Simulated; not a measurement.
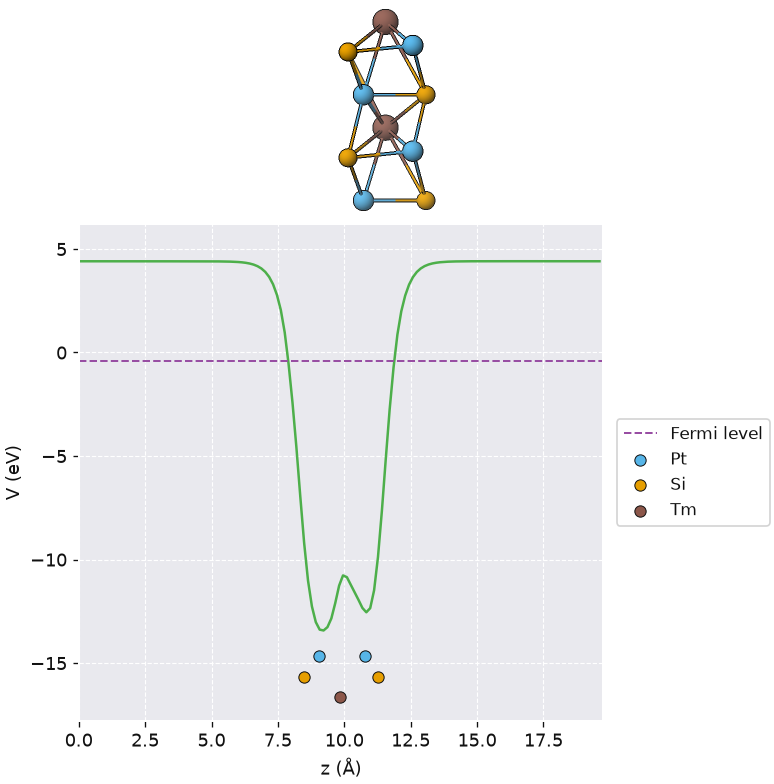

Plane-averaged electrostatic potential energy of an electron across the slab; circles at the bottom mark the heights of the atoms. The structure is drawn too.

The material is TmSi$_{2}$Pt$_{2}$ (slab), 5 atoms in the cell.

Level of theory: DFT with PBE, PAW plane waves, no spin polarisation, 4×5×1 k mesh, 420 eV cutoff.

### Read off the work function of each face.

The work function is 4.82 eV, the same on both faces. The two vacuum levels agree, so the slab has no net dipole along its normal.

### How thick are slab and vacuum?

The outermost atoms are 2.8 Å apart, which leaves 17.0 Å of vacuum in a cell 19.8 Å high.

The open f shell carries no moment in this run, so this isn't likely the ground state. This magnetic state lies 36 meV an atom above the lowest one found. The atoms aren't at rest in this cell (largest force 6.0 eV/Å), so the relaxed material can differ. Spin-orbit coupling is left out, which matters for Pt and Tm.

The run behind this (5 atoms in its input) took 30 s of wall time on one thread (processor not recorded). The program was a development build.
